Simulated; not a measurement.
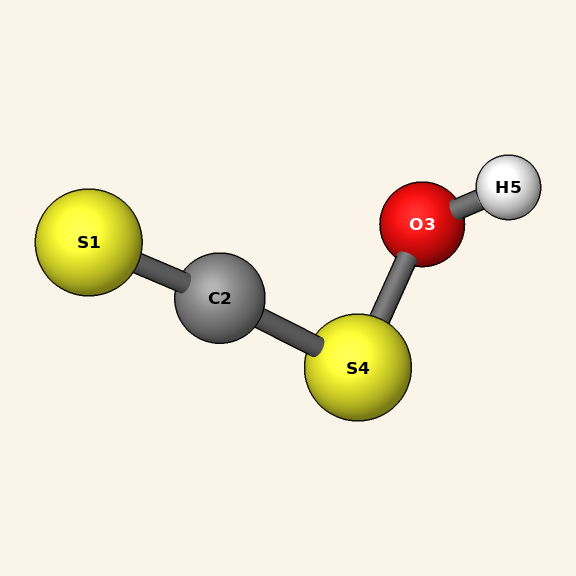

The questions are on Mulliken charges. Charge +1, singlet. The computed structure is the end point of a PBE0-D4/def2-TZVP optimisation. No frequency run is at hand to confirm it as a minimum. Properties computed with RKS PBE0-D4/def2-TZVP.

**Which atom carries the highest charge (most positive or least negative)?**

S4 (0.43 e).

**And the lowest?**

O3 (−0.33 e).

Give the Mulliken charges atom by atom.

```json
{"atom": "S1", "value (e)": "0.34"}
{"atom": "C2", "value (e)": "0.18"}
{"atom": "O3", "value (e)": "−0.33"}
{"atom": "S4", "value (e)": "0.43"}
{"atom": "H5", "value (e)": "0.39"}
```

Mulliken values depend strongly on the basis set and can even reverse the polarity of a bond.

The PBE0-D4/def2-TZVP run behind this (5 atoms in its input) took 25 s (wall time) on 2 threads of Arm Neoverse V1. The host was shared with other jobs. The program was a development build.
